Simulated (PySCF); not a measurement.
Consider C₄H₅ClSi.

```tsv
atom	x (Å)	y (Å)	z (Å)
Cl	-2.5977	-1.2606	-0.6544
C	-1.0676	-0.5838	-0.2715
C	0.0126	-1.3325	-0.0145
C	1.2170	-0.5784	0.2893
C	1.1198	0.7586	0.2811
Si	-0.6419	1.2693	-0.1454
H	0.0275	-2.4119	-0.0236
H	2.1286	-1.1169	0.5072
H	1.9625	1.3942	0.4950
H	-1.3687	1.9188	0.9424
H	-0.7867	1.9459	-1.4316
```

Geometry: GFN2-xTB.

Computed with CAM-B3LYP/def2-SVPD, SCF density, gas phase (PySCF).

What will maps of the electron density and electron localisation function show?

Answer. C–C (1.34 Å): ρ is about 2.3 e/Å³ halfway; the ELF peaks at about 0.95 between the atoms (a short, multiple covalent bond).
C–Cl (1.72 Å): the density is about 1.5 e/Å³ at the midpoint; the ELF peaks at about 0.90 between the atoms; localised, covalent bonding.
C–Si (1.88 Å): the density is about 0.95 e/Å³ at the midpoint; the ELF peaks at about 0.95 between the atoms: a shared electron pair.
C–H (1.08 Å): ρ at the midpoint is about 2 e/Å³; the ELF climbs to about 1 towards the hydrogen, as it does in any bond to H: an ordinary covalent bond to hydrogen.

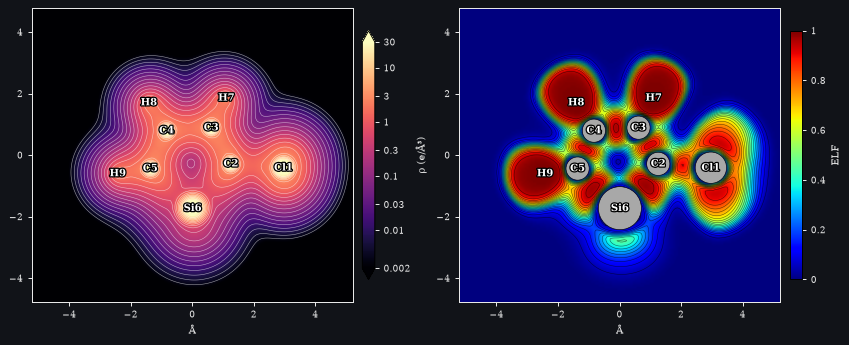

Computed electron density and electron localisation function on the plane of atoms Cl1, C2 and C3, in this order. Grey discs cover the atomic cores in the ELF map. 

The TDDFT CAM-B3LYP/def2-SVPD run behind this (11 atoms in its input) needed 69 s (wall time) on one thread of Intel Xeon at 2.5 GHz, with a peak memory of 0.74 GiB. The host was shared with other jobs, which can slow a run.
